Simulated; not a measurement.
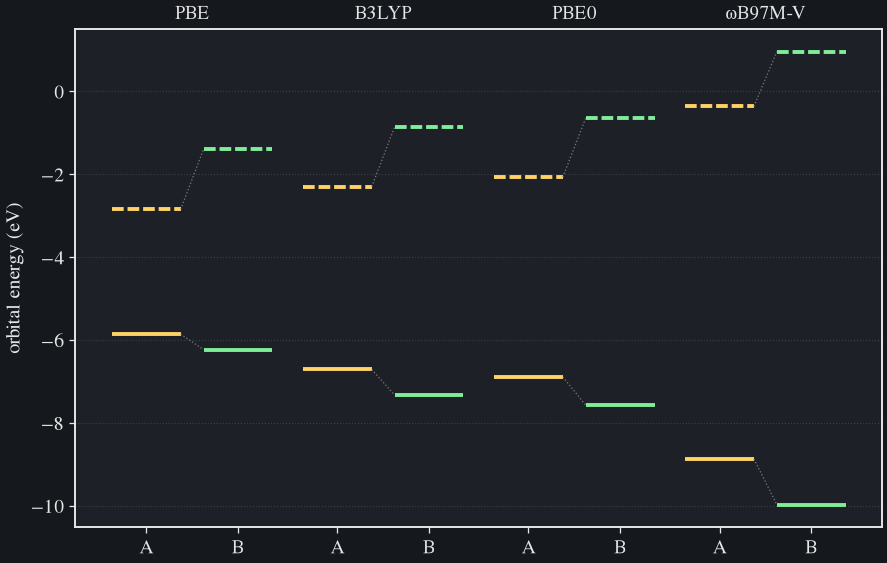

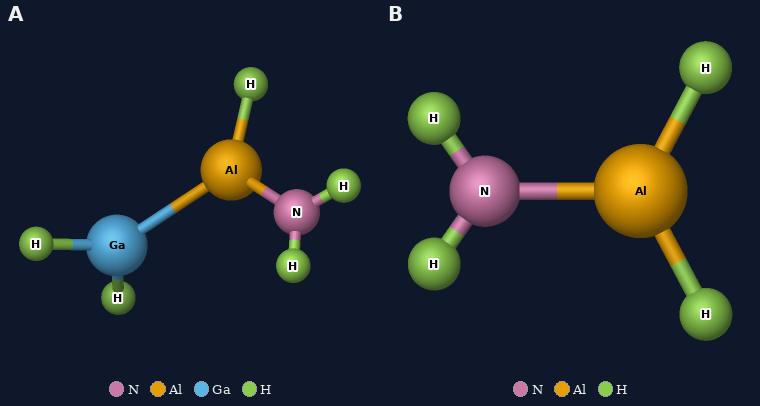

One change: A, GaAlNH₅ (SMILES [NH2][AlH][GaH2]), becomes B, AlNH₄ (SMILES [NH2][AlH2]). GaH₂ on Al is replaced by H. HOMO (solid) and LUMO (dashed) computed in def2-TZVPP at PBE0-D4/def2-TZVP geometries, both minima by their frequencies, gas phase. Empty levels above zero depend strongly on the basis.

Q: What does the change do to HOMO and LUMO?

A: PBE: the HOMO falls by 0.37 eV, the LUMO rises by 1.45 eV, and the separation goes from 3.01 to 4.84 eV. B3LYP: the HOMO falls by 0.62 eV, the LUMO rises by 1.45 eV, and the separation goes from 4.41 to 6.48 eV. PBE0: the HOMO falls by 0.68 eV, the LUMO rises by 1.43 eV, and the separation goes from 4.82 to 6.93 eV. ωB97M-V: the HOMO falls by 1.10 eV, the LUMO rises by 1.32 eV, and the separation goes from 8.51 to 10.94 eV.

Q: Do the functionals agree on the effect?

A: They agree on the direction for both levels; the HOMO shift lies between −1.10 and −0.37 eV and the LUMO shift between 1.32 and 1.45 eV, while the separations themselves differ by up to 6.1 eV between functionals.
